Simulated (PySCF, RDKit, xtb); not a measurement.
# C2H6ClSi+: a search for the lowest isomer, part 3 of 4

Task: start from the formula C2H6ClSi+ (charge +1), draw up candidate structures, narrow them down in stages, and characterise the one that lies lowest at 298.15 K.

xtb, the unnamed code and PySCF; isolated molecules. Earlier steps stand in the parts before.

## 12. c647a at CCSD(T)/def2-SVP

File start.xyz:

```xyz
10
C2H6ClSi
C     -1.144493     1.954730     0.406923
C     -1.377019     0.502244     0.868892
Cl    -0.312633    -1.718991     3.126093
Si    -0.781558     0.132379     2.564088
H     -1.588221     2.687275     1.097790
H     -1.621289     2.094124    -0.573756
H     -0.074341     2.180139     0.293989
H     -2.462787     0.262138     0.914880
H     -0.947294    -0.252266     0.185724
H     -0.639402     1.143015     3.632763
```

File run.py:

```python
from pyscf import gto, cc

system = gto.M(
    atom='start.xyz',
    basis='def2-svp',
    spin=0,
    charge=1,
    max_memory=3720,
    verbose=3,
)

calc0 = system.RHF()
calc0.conv_tol = 1e-09
calc0.max_cycle = 100
calc0.kernel()
if not calc0.converged:
    calc0 = calc0.newton().run(calc0.mo_coeff, calc0.mo_occ)

mycc = cc.CCSD(calc0, frozen=12)
mycc.kernel()
e_t = mycc.ccsd_t()
etot = mycc.e_tot + e_t
print('Final energy', etot)
```

Launch:

```console
$ OMP_NUM_THREADS=2 python run.py
```

Log:

```text
converged SCF energy = -827.133253183555
E(CCSD) = -827.6864791360457  E_corr = -0.5532259524906487
CCSD(T) correction = -0.0160207366029457
Final energy -827.7024998726487
```

Wall time 33 s (2 threads of Intel Xeon at 2.50GHz (Skylake/Cascade Lake), shared host); peak memory 0.51 GiB.

## 13. Free energies and the winner

Energies in kcal/mol from c296a; G adds the thermal terms to the CCSD(T)/def2-SVP + MP2/def2-TZVPP - MP2/def2-SVP energy. The columns left of the relaxed level are at the tight-binding geometries.

```tsv
label	SMILES	spin	GFN2-xTB	HF/STO-3G	r2SCAN-D4/def2-SVP	B3LYP-D3(BJ)/def2-SVP	HF/def2-SVP	MP2/def2-SVP	CCSD(T)/def2-SVP + MP2/def2-TZVPP - MP2/def2-SVP	G	share at equilibrium	T1
c296a	C[Si+](C)Cl	singlet	0.0	0.0	0.0	0.0	0.0	0.0	0.0	0.0	100.0 %	0.012
c647a	CC[SiH+]Cl	singlet	2.7	22.2	23.8	21.3	20.1	20.3	21.9	22.2	< 0.1 %	0.012
c608b	C1C[Cl+][SiH2]1	singlet	23.9	29.3	43.6	41.4	42.3	42.7	40.5	39.8	< 0.1 %	0.011
```

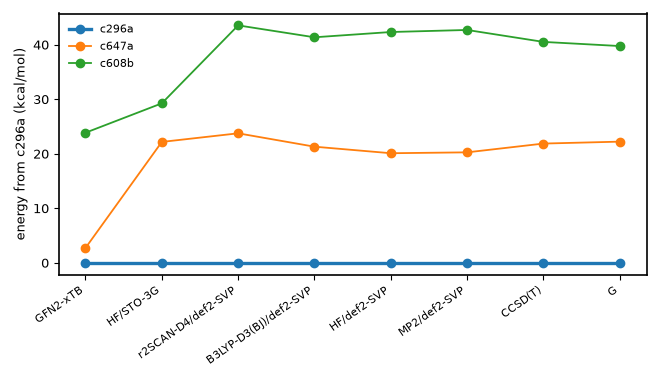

The finalists at each level, measured from c296a.

Lowest found: c296a, `C[Si+](C)Cl`, a singlet. Bond lengths: C1–Si4 1.830 Å, C2–Si4 1.830 Å, Cl3–Si4 2.000 Å, C1–H5 1.108 Å, C1–H6 1.102 Å, C1–H7 1.100 Å, C2–H8 1.100 Å, C2–H9 1.103 Å, C2–H10 1.108 Å. Some angles: C1–Si4–C2 124.9°, C1–Si4–Cl3 117.5°, C2–Si4–Cl3 117.5°, Si4–C1–H5 107.8°, Si4–C1–H6 110.7°, Si4–C1–H7 111.7°, Si4–C2–H8 111.8°, Si4–C2–H9 110.6°, Si4–C2–H10 107.8°, H5–C1–H6 107.6°.

```xyz
10

C    -0.0029    1.7731    0.6042
C    -2.5604    0.2133    1.8494
Cl    0.3525   -1.2803    1.7336
Si   -0.8022    0.3069    1.3516
H     0.2594    2.4714    1.4234
H    -0.7022    2.2970   -0.0682
H     0.9227    1.5061    0.0722
H    -2.9027   -0.8280    1.9456
H    -3.1951    0.7685    1.1390
H    -2.6598    0.7025    2.8384
```

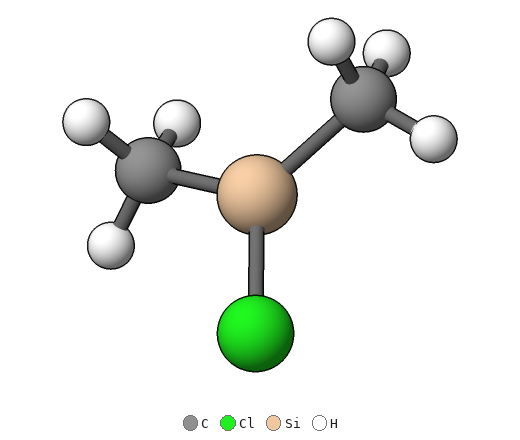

The lowest structure found, seen from a chosen angle (carbon grey, chlorine green, silicon light orange, hydrogen white).

## 14. Density, orbitals and dipole (PBE0/def2-TZVPD)

File job.py:

```python
from pyscf import gto, dft

mol = gto.M(
    atom=[
    ('C', (-0.002884, 1.773138, 0.604156)),
    ('C', (-2.560432, 0.213307, 1.849353)),
    ('Cl', (0.352468, -1.280264, 1.733602)),
    ('Si', (-0.802245, 0.306854, 1.351624)),
    ('H', (0.259426, 2.471354, 1.423401)),
    ('H', (-0.702180, 2.296977, -0.068213)),
    ('H', (0.922689, 1.506134, 0.072221)),
    ('H', (-2.902664, -0.828048, 1.945578)),
    ('H', (-3.195100, 0.768539, 1.139015)),
    ('H', (-2.659806, 0.702520, 2.838420)),
],
    charge=1,
    basis='def2-tzvpd',
    spin=0,
    verbose=3,
    max_memory=3720,
)

myscf = dft.RKS(mol)
myscf.xc = 'pbe0'
myscf = myscf.density_fit(auxbasis='def2-universal-jkfit')
myscf.grids.level = 3
myscf.conv_tol = 1e-09
myscf.max_cycle = 100
myscf.kernel()
if not myscf.converged:
    myscf = myscf.newton().run(myscf.mo_coeff, myscf.mo_occ)

e_tot = myscf.e_tot
print('E(%s) = %.9f' % ('PBE0', e_tot))
grad = myscf.nuc_grad_method().kernel()
myscf.analyze()
```

Launch:

```console
$ OMP_NUM_THREADS=2 python job.py
```

Log:

```text
converged SCF energy = -828.976889356933
E(PBE0) = -828.976889357
--------------- DFRKS gradients ---------------
         x                y                z
0 C    -0.0007510248    -0.0011123208     0.0004406679
1 C     0.0012919152     0.0001358647    -0.0005471570
2 Cl     0.0069337936    -0.0095008458     0.0023273529
3 Si    -0.0041743268     0.0054973633    -0.0016674114
4 H     0.0014211590     0.0035423126     0.0038962519
5 H    -0.0034923259     0.0028994143    -0.0035796963
6 H     0.0051128607    -0.0010961369    -0.0028708843
7 H    -0.0021431188    -0.0055223527     0.0007134992
8 H    -0.0035144042     0.0028461043    -0.0035985624
9 H    -0.0006804013     0.0023197522     0.0048921433
----------------------------------------------
**** MO energy ****
MO #1   energy= -101.921596087452  occ= 2
MO #2   energy= -66.5385448463427  occ= 2
MO #3   energy= -10.4289092713842  occ= 2
MO #4   energy= -10.4288901806827  occ= 2
MO #5   energy= -9.74751885337665  occ= 2
MO #6   energy= -7.47920643663584  occ= 2
MO #7   energy= -7.47541261317958  occ= 2
MO #8   energy= -7.47342490496455  occ= 2
MO #9   energy= -5.61354438735989  occ= 2
MO #10  energy= -3.95320247684045  occ= 2
MO #11  energy= -3.94588836181235  occ= 2
MO #12  energy= -3.94202357802218  occ= 2
MO #13  energy= -1.07106406485902  occ= 2
MO #14  energy= -0.949329314536301 occ= 2
MO #15  energy= -0.924448090852585 occ= 2
MO #16  energy= -0.717552752308617 occ= 2
MO #17  energy= -0.646113279912918 occ= 2
MO #18  energy= -0.638091348709012 occ= 2
MO #19  energy= -0.629601148594206 occ= 2
MO #20  energy= -0.620474785404304 occ= 2
MO #21  energy= -0.593911847974931 occ= 2
MO #22  energy= -0.580151057493007 occ= 2
MO #23  energy= -0.566282780233953 occ= 2
MO #24  energy= -0.535512499038553 occ= 2
MO #25  energy= -0.285384333746634 occ= 0
MO #26  energy= -0.209676627044921 occ= 0
MO #27  energy= -0.151691221826244 occ= 0
MO #28  energy= -0.117843610675357 occ= 0
MO #29  energy= -0.116783404441327 occ= 0
MO #30  energy= -0.0970343166616472 occ= 0
MO #31  energy= -0.0919199349572094 occ= 0
MO #32  energy= -0.0900088542744711 occ= 0
MO #33  energy= -0.0849788195098728 occ= 0
MO #34  energy= -0.0751927017002991 occ= 0
MO #35  energy= -0.067116646678867 occ= 0
MO #36  energy= -0.0562847087669961 occ= 0
MO #37  energy= -0.0530830252997907 occ= 0
MO #38  energy= -0.0430586395951569 occ= 0
MO #39  energy= -0.0425748851152886 occ= 0
MO #40  energy= -0.0240224280270329 occ= 0
MO #41  energy= -0.0191630436309187 occ= 0
MO #42  energy= -0.00816373507498837 occ= 0
MO #43  energy= -0.00191005611347801 occ= 0
MO #44  energy= 0.0186252870744987 occ= 0
MO #45  energy= 0.0304893081780514 occ= 0
MO #46  energy= 0.0391217100013254 occ= 0
MO #47  energy= 0.0448966975748558 occ= 0
MO #48  energy= 0.0493316238788264 occ= 0
MO #49  energy= 0.0626785477802321 occ= 0
MO #50  energy= 0.0776789921745716 occ= 0
MO #51  energy= 0.0790860592495314 occ= 0
MO #52  energy= 0.0882679317930943 occ= 0
MO #53  energy= 0.0908472395084212 occ= 0
MO #54  energy= 0.0967090319407863 occ= 0
MO #55  energy= 0.111685644178842  occ= 0
MO #56  energy= 0.112451965602531  occ= 0
MO #57  energy= 0.119190213739608  occ= 0
MO #58  energy= 0.121861187690083  occ= 0
MO #59  energy= 0.123624305051955  occ= 0
MO #60  energy= 0.14117028113363   occ= 0
MO #61  energy= 0.144148354686144  occ= 0
MO #62  energy= 0.146747505657183  occ= 0
MO #63  energy= 0.158272793295137  occ= 0
MO #64  energy= 0.168108583603583  occ= 0
MO #65  energy= 0.17064778932769   occ= 0
MO #66  energy= 0.184055712574166  occ= 0
MO #67  energy= 0.187363441505516  occ= 0
MO #68  energy= 0.196450792868971  occ= 0
MO #69  energy= 0.201094858484464  occ= 0
MO #70  energy= 0.211886739864989  occ= 0
MO #71  energy= 0.228314406239091  occ= 0
MO #72  energy= 0.236293121156155  occ= 0
MO #73  energy= 0.248393287178402  occ= 0
MO #74  energy= 0.250501593547274  occ= 0
MO #75  energy= 0.25277406938807   occ= 0
MO #76  energy= 0.266829766519279  occ= 0
MO #77  energy= 0.274316605339508  occ= 0
MO #78  energy= 0.282796422005399  occ= 0
MO #79  energy= 0.28822621270312   occ= 0
MO #80  energy= 0.309623477520095  occ= 0
MO #81  energy= 0.310553532640443  occ= 0
MO #82  energy= 0.313341566523095  occ= 0
MO #83  energy= 0.339945620866592  occ= 0
MO #84  energy= 0.34411973464057   occ= 0
MO #85  energy= 0.347163141664627  occ= 0
MO #86  energy= 0.354799804917547  occ= 0
MO #87  energy= 0.372162002298399  occ= 0
MO #88  energy= 0.392524487603391  occ= 0
MO #89  energy= 0.394207113005059  occ= 0
MO #90  energy= 0.402340826251883  occ= 0
MO #91  energy= 0.425907851907785  occ= 0
MO #92  energy= 0.437608072392573  occ= 0
MO #93  energy= 0.451542705012242  occ= 0
MO #94  energy= 0.468415012508553  occ= 0
MO #95  energy= 0.484452849777334  occ= 0
MO #96  energy= 0.494453161137016  occ= 0
MO #97  energy= 0.502525043615273  occ= 0
MO #98  energy= 0.504485078302291  occ= 0
MO #99  energy= 0.525215251586813  occ= 0
MO #100 energy= 0.532286162420146  occ= 0
MO #101 energy= 0.538918445537092  occ= 0
MO #102 energy= 0.541253649267493  occ= 0
MO #103 energy= 0.556575658788621  occ= 0
MO #104 energy= 0.566870703096638  occ= 0
MO #105 energy= 0.595916244326352  occ= 0
MO #106 energy= 0.597868542939366  occ= 0
MO #107 energy= 0.609684350807113  occ= 0
MO #108 energy= 0.611084591217756  occ= 0
MO #109 energy= 0.627986950650189  occ= 0
MO #110 energy= 0.655053204281224  occ= 0
MO #111 energy= 0.730545472810461  occ= 0
MO #112 energy= 0.745587051333925  occ= 0
MO #113 energy= 0.790024659897671  occ= 0
MO #114 energy= 0.8183656183494    occ= 0
MO #115 energy= 0.855526292861245  occ= 0
MO #116 energy= 0.857513832129428  occ= 0
MO #117 energy= 0.911548309361319  occ= 0
MO #118 energy= 0.967521560573808  occ= 0
MO #119 energy= 0.968048766325834  occ= 0
MO #120 energy= 0.984325863019595  occ= 0
MO #121 energy= 1.0038199877228    occ= 0
MO #122 energy= 1.02589155637721   occ= 0
MO #123 energy= 1.0273146555964    occ= 0
MO #124 energy= 1.04752591889864   occ= 0
MO #125 energy= 1.07935624268847   occ= 0
MO #126 energy= 1.11994784633807   occ= 0
MO #127 energy= 1.16680366742823   occ= 0
MO #128 energy= 1.16898567984535   occ= 0
MO #129 energy= 1.20508997987295   occ= 0
MO #130 energy= 1.20734853958547   occ= 0
MO #131 energy= 1.24186867411029   occ= 0
MO #132 energy= 1.30275004180337   occ= 0
MO #133 energy= 1.32502724933178   occ= 0
MO #134 energy= 1.35705853381609   occ= 0
MO #135 energy= 1.4190290050479    occ= 0
MO #136 energy= 1.43057291435756   occ= 0
MO #137 energy= 1.54137380791748   occ= 0
MO #138 energy= 1.60608361641467   occ= 0
MO #139 energy= 1.61019633088093   occ= 0
MO #140 energy= 1.6186964857992    occ= 0
MO #141 energy= 1.63058869557101   occ= 0
MO #142 energy= 1.63141850011086   occ= 0
MO #143 energy= 1.6448114614912    occ= 0
MO #144 energy= 1.65107003865313   occ= 0
MO #145 energy= 1.71583548216969   occ= 0
MO #146 energy= 1.77405957557875   occ= 0
MO #147 energy= 1.78257062016434   occ= 0
MO #148 energy= 1.79018457129683   occ= 0
MO #149 energy= 1.80684685941674   occ= 0
MO #150 energy= 1.83235191593385   occ= 0
MO #151 energy= 1.84400422358821   occ= 0
MO #152 energy= 1.87538001206265   occ= 0
MO #153 energy= 1.87925700618877   occ= 0
MO #154 energy= 1.88830840906184   occ= 0
MO #155 energy= 1.91362360089689   occ= 0
MO #156 energy= 1.93370289107089   occ= 0
MO #157 energy= 1.94845448418521   occ= 0
MO #158 energy= 1.99072277765597   occ= 0
MO #159 energy= 2.00934489191375   occ= 0
MO #160 energy= 2.07903768810961   occ= 0
MO #161 energy= 2.09971389171572   occ= 0
MO #162 energy= 2.1931848654057    occ= 0
MO #163 energy= 2.22428655122357   occ= 0
MO #164 energy= 2.2296860794205    occ= 0
MO #165 energy= 2.24122820211674   occ= 0
MO #166 energy= 2.26261259608249   occ= 0
MO #167 energy= 2.27659437514315   occ= 0
MO #168 energy= 2.28160121197521   occ= 0
MO #169 energy= 2.32170728638073   occ= 0
MO #170 energy= 2.3290705720172    occ= 0
MO #171 energy= 2.32945672893614   occ= 0
MO #172 energy= 2.33512819850827   occ= 0
MO #173 energy= 2.39165795561214   occ= 0
MO #174 energy= 2.41467797348735   occ= 0
MO #175 energy= 2.47429582775396   occ= 0
MO #176 energy= 2.51939081366871   occ= 0
MO #177 energy= 2.52414859855947   occ= 0
MO #178 energy= 2.53588710781175   occ= 0
MO #179 energy= 2.57312529410553   occ= 0
MO #180 energy= 2.60908568728443   occ= 0
MO #181 energy= 2.73156077628455   occ= 0
MO #182 energy= 2.76812246031751   occ= 0
MO #183 energy= 2.87626776602448   occ= 0
MO #184 energy= 3.00631391792553   occ= 0
MO #185 energy= 3.01852702246361   occ= 0
MO #186 energy= 3.07427551772591   occ= 0
MO #187 energy= 3.08819251971707   occ= 0
MO #188 energy= 3.104479351945     occ= 0
MO #189 energy= 3.13263767268291   occ= 0
MO #190 energy= 3.14620302978694   occ= 0
MO #191 energy= 3.15906414032739   occ= 0
MO #192 energy= 3.18112880406565   occ= 0
MO #193 energy= 3.20108984092296   occ= 0
MO #194 energy= 3.21113239494197   occ= 0
MO #195 energy= 3.35710326875183   occ= 0
MO #196 energy= 3.44222751677192   occ= 0
MO #197 energy= 3.455220342345     occ= 0
MO #198 energy= 3.46042931809536   occ= 0
MO #199 energy= 3.49799382051778   occ= 0
MO #200 energy= 3.50148006165432   occ= 0
MO #201 energy= 3.5466315043018    occ= 0
MO #202 energy= 4.13650208986128   occ= 0
MO #203 energy= 4.13742287980281   occ= 0
MO #204 energy= 4.14734749196785   occ= 0
MO #205 energy= 4.17727430707523   occ= 0
MO #206 energy= 4.32169303627166   occ= 0
MO #207 energy= 4.34315390523308   occ= 0
MO #208 energy= 6.01039585459487   occ= 0
MO #209 energy= 6.33630878522935   occ= 0
MO #210 energy= 6.51861465270485   occ= 0
MO #211 energy= 10.6902175533182   occ= 0
MO #212 energy= 10.792370150715    occ= 0
MO #213 energy= 10.895148658522    occ= 0
MO #214 energy= 11.4557439205025   occ= 0
MO #215 energy= 22.1861310191192   occ= 0
MO #216 energy= 22.2870070929511   occ= 0
MO #217 energy= 25.3343830124129   occ= 0
 ** Mulliken atomic charges  **
charge of    0C =     -0.60916
charge of    1C =     -0.60912
charge of    2Cl =     -0.09075
charge of    3Si =      1.16384
charge of    4H =      0.19530
charge of    5H =      0.18715
charge of    6H =      0.19014
charge of    7H =      0.19008
charge of    8H =      0.18726
charge of    9H =      0.19526

WARN: System has nonzero charge 1; the dipole moment is origin-dependent.
Location of origin: [0. 0. 0.]

Dipole moment(X, Y, Z, Debye): -4.68903,  2.75309,  6.37652
```

Wall time 59 s (2 threads of Intel Xeon at 2.50GHz (Skylake/Cascade Lake), shared host); peak memory 1.9 GiB.

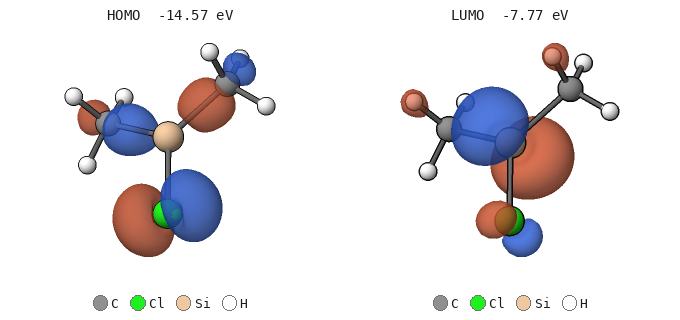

Frontier orbitals of this run, surfaces at ±0.2 Å^-3/2.

## 15. Electronic excitations (TD-PBE0/def2-SVPD)

An in-house driver calls PySCF's response routines at TD-PBE0/def2-SVPD; it has no typed input.

Log:

```text
coarse grid: 9144 points
cycle   1  E = -828.4889206075  dE =  4.621e-01  |g| = 4.294e-01  |ddm| = 3.562e+00
cycle   2  E = -828.4710088572  dE =  1.791e-02  |g| = 5.033e-01  |ddm| = 1.465e+00
cycle   3  E = -828.5450217060  dE = -7.401e-02  |g| = 4.228e-02  |ddm| = 7.902e-01
cycle   4  E = -828.5453926150  dE = -3.709e-04  |g| = 2.115e-02  |ddm| = 7.900e-02
cycle   5  E = -828.5455235168  dE = -1.309e-04  |g| = 2.706e-03  |ddm| = 3.103e-02
cycle   6  E = -828.5455256648  dE = -2.148e-06  |g| = 5.114e-04  |ddm| = 4.405e-03
final grid: 78320 points
cycle   7  E = -828.6373914680  dE = -1.211e-05  |g| = 5.873e-03  |ddm| = 3.983e-02
cycle   8  E = -828.6373897581  dE =  1.710e-06  |g| = 6.427e-03  |ddm| = 1.293e-02
cycle   9  E = -828.6374004428  dE = -1.068e-05  |g| = 3.004e-04  |ddm| = 6.773e-03
cycle  10  E = -828.6374004695  dE = -2.669e-08  |g| = 4.886e-05  |ddm| = 5.295e-04
cycle  11  E = -828.6374004699  dE = -3.686e-10  |g| = 3.242e-05  |ddm| = 1.114e-04
cycle  12  E = -828.6374004702  dE = -3.417e-10  |g| = 2.115e-06  |ddm| = 5.295e-05
converged SCF energy = -828.6374004702

Static polarisability (au): isotropic 56.826, principal 43.823 61.363 65.291

Singlet excitations
state   eV       nm        f      main configurations
  1   5.1483    240.8   0.00020   H->L 1.00
  2   6.3987    193.8   0.00000   H-2->L 0.99
  3   6.5988    187.9   0.08245   H-1->L 0.95
  4   6.8780    180.3   0.00299   H-3->L 0.99
  5   7.5555    164.1   0.01927   H->L+1 0.81, H-4->L 0.17
  6   7.8300    158.3   0.00416   H-5->L 0.94
  7   7.9605    155.7   0.13907   H-4->L 0.76, H->L+1 0.12
  8   8.2218    150.8   0.00877   H-1->L+1 0.60, H-7->L 0.35

Triplet excitations (Tamm-Dancoff, eV): 4.8528 5.5129 6.0577
```

Run time: 19 s. Hardware: 2 threads of Intel Xeon at 2.50GHz (Skylake/Cascade Lake), shared host; peak memory 0.56 GiB.

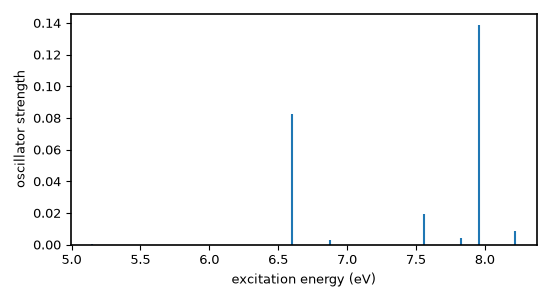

Vertical excitations as sticks.

The roots found:

```tsv
excited state	energy (eV)	strength
1	5.148	0.0002
2	6.399	0.0000
3	6.599	0.0824
4	6.878	0.0030
5	7.556	0.0193
6	7.830	0.0042
7	7.960	0.1391
8	8.222	0.0088
```

## 16. NMR shieldings (GIAO PBE0/pcSseg-1)

An in-house driver calls PySCF's response routines at GIAO PBE0/pcSseg-1; it has no typed input.

Log:

```text
coarse grid: 9144 points
cycle   1  E = -828.7909461796  dE =  4.975e-01  |g| = 4.576e-01  |ddm| = 2.719e+00
cycle   2  E = -828.7711405263  dE =  1.981e-02  |g| = 5.475e-01  |ddm| = 1.084e+00
cycle   3  E = -828.8511144612  dE = -7.997e-02  |g| = 4.509e-02  |ddm| = 5.968e-01
cycle   4  E = -828.8514434160  dE = -3.290e-04  |g| = 2.163e-02  |ddm| = 6.354e-02
cycle   5  E = -828.8515686228  dE = -1.252e-04  |g| = 3.430e-03  |ddm| = 2.534e-02
cycle   6  E = -828.8515720034  dE = -3.381e-06  |g| = 5.069e-04  |ddm| = 3.575e-03
final grid: 78320 points
cycle   7  E = -828.8731545231  dE = -1.691e-05  |g| = 6.417e-03  |ddm| = 1.292e-02
cycle   8  E = -828.8731527235  dE =  1.800e-06  |g| = 6.726e-03  |ddm| = 9.024e-03
cycle   9  E = -828.8731638827  dE = -1.116e-05  |g| = 5.451e-04  |ddm| = 4.911e-03
cycle  10  E = -828.8731639325  dE = -4.983e-08  |g| = 1.262e-04  |ddm| = 6.333e-04
cycle  11  E = -828.8731639365  dE = -4.034e-09  |g| = 3.708e-05  |ddm| = 1.741e-04
cycle  12  E = -828.8731639369  dE = -3.429e-10  |g| = 6.992e-06  |ddm| = 4.708e-05
converged SCF energy = -828.8731639369

GIAO shielding tensors (ppm)
atom      isotropic    diamagn.    paramagn.     s11        s22        s33       span
  0 C      168.081     258.772     -90.691    143.988    165.149    195.104     51.116
  1 C      168.057     257.262     -89.205    143.910    165.137    195.125     51.214
  2 Cl     582.338    1149.206    -566.868    251.249    676.786    818.979    567.730
  3 Si      45.215     882.527    -837.311   -185.379    108.879    212.145    397.523
  4 H       29.024      26.563       2.462     25.446     25.873     35.753     10.307
  5 H       28.831      29.639      -0.808     24.711     26.512     35.270     10.560
  6 H       28.784      31.489      -2.705     24.070     26.881     35.400     11.329
  7 H       28.783      27.366       1.417     24.064     26.884     35.400     11.336
  8 H       28.830      28.253       0.577     24.718     26.502     35.270     10.553
  9 H       29.022      24.196       4.826     25.449     25.871     35.747     10.298
```

Run time: 15 s. Hardware: 2 threads of Intel Xeon at 2.50GHz (Skylake/Cascade Lake), shared host; peak memory 0.5 GiB.

Isotropic shieldings, averaged over atoms that the bond graph makes equivalent (absolute, not shifts):

```tsv
atoms	shielding (ppm)
C1, C2	168.1
Cl3	582.3
Si4	45.2
H5, H6, H7, H8, H9, H10	28.88
```

## 17. One electron fewer at the same geometry (PBE0/def2-TZVPD)

File geometry.xyz:

```xyz
10
C2H6ClSi
C     -0.002884     1.773138     0.604156
C     -2.560432     0.213307     1.849353
Cl     0.352468    -1.280264     1.733602
Si    -0.802245     0.306854     1.351624
H      0.259426     2.471354     1.423401
H     -0.702180     2.296977    -0.068213
H      0.922689     1.506134     0.072221
H     -2.902664    -0.828048     1.945578
H     -3.195100     0.768539     1.139015
H     -2.659806     0.702520     2.838420
```

File calc.py:

```python
from pyscf import gto, dft

mol = gto.M(
    atom='geometry.xyz',
    basis='def2-tzvpd',
    verbose=3,
    charge=2,
    spin=1,
    max_memory=3720,
)

mf = dft.UKS(mol)
mf.xc = 'pbe0'
mf = mf.density_fit(auxbasis='def2-universal-jkfit')
mf.conv_tol = 1e-09
mf.grids.level = 3
mf.max_cycle = 100
mf.kernel()
if not mf.converged:
    mf = mf.newton().run(mf.mo_coeff, mf.mo_occ)
for _ in range(3):
    mo, _, stable, _ = mf.stability(return_status=True)
    if stable:
        break
    mf.kernel(mf.make_rdm1(mo, mf.mo_occ))

energy = mf.e_tot
print(f'total energy: {energy:.8f} hartree')
```

Launch:

```console
$ OMP_NUM_THREADS=2 python calc.py
```

Log:

```text
WARN: HOMO -0.364176809707448 >= LUMO -0.364176809707448

converged SCF energy = -828.362984558138  <S^2> = 0.75852137  2S+1 = 2.0085033
<class 'pyscf.df.df_jk.DFUKS'> wavefunction is stable in the internal stability analysis
total energy: -828.36298456 hartree
```

Wall time 8.2 min (2 threads of Intel Xeon at 2.50GHz (Skylake/Cascade Lake), shared host); peak memory 1 GiB.

## 18. One electron more at the same geometry (PBE0/def2-TZVPD)

File job.py:

```python
from pyscf import gto, dft

mol = gto.M(
    atom=[
    ('C', (-0.002884, 1.773138, 0.604156)),
    ('C', (-2.560432, 0.213307, 1.849353)),
    ('Cl', (0.352468, -1.280264, 1.733602)),
    ('Si', (-0.802245, 0.306854, 1.351624)),
    ('H', (0.259426, 2.471354, 1.423401)),
    ('H', (-0.702180, 2.296977, -0.068213)),
    ('H', (0.922689, 1.506134, 0.072221)),
    ('H', (-2.902664, -0.828048, 1.945578)),
    ('H', (-3.195100, 0.768539, 1.139015)),
    ('H', (-2.659806, 0.702520, 2.838420)),
],
    basis='def2-tzvpd',
    verbose=3,
    spin=1,
    max_memory=3720,
)

ks = dft.UKS(mol)
ks.xc = 'pbe0'
ks = ks.density_fit(auxbasis='def2-universal-jkfit')
ks.conv_tol = 1e-09
ks.grids.level = 3
ks.max_cycle = 100
ks.kernel()
if not ks.converged:
    ks = ks.newton().run(ks.mo_coeff, ks.mo_occ)
for _ in range(3):
    mo, _, stable, _ = ks.stability(return_status=True)
    if stable:
        break
    ks.kernel(ks.make_rdm1(mo, ks.mo_occ))

etot = ks.e_tot
print('E(%s) = %.9f' % ('PBE0', etot))
```

Launch:

```console
$ OMP_NUM_THREADS=2 python job.py
```

Log:

```text
WARN: HOMO -0.106573300539868 >= LUMO -0.106573300539864

converged SCF energy = -829.194849211246  <S^2> = 0.75694282  2S+1 = 2.0069308
<class 'pyscf.df.df_jk.DFUKS'> wavefunction is stable in the internal stability analysis
E(PBE0) = -829.194849211
```

Run time: 8.4 min. Hardware: 2 threads of Intel Xeon at 2.50GHz (Skylake/Cascade Lake), shared host; peak memory 1 GiB.

(Part 3 of 4 ends here.)
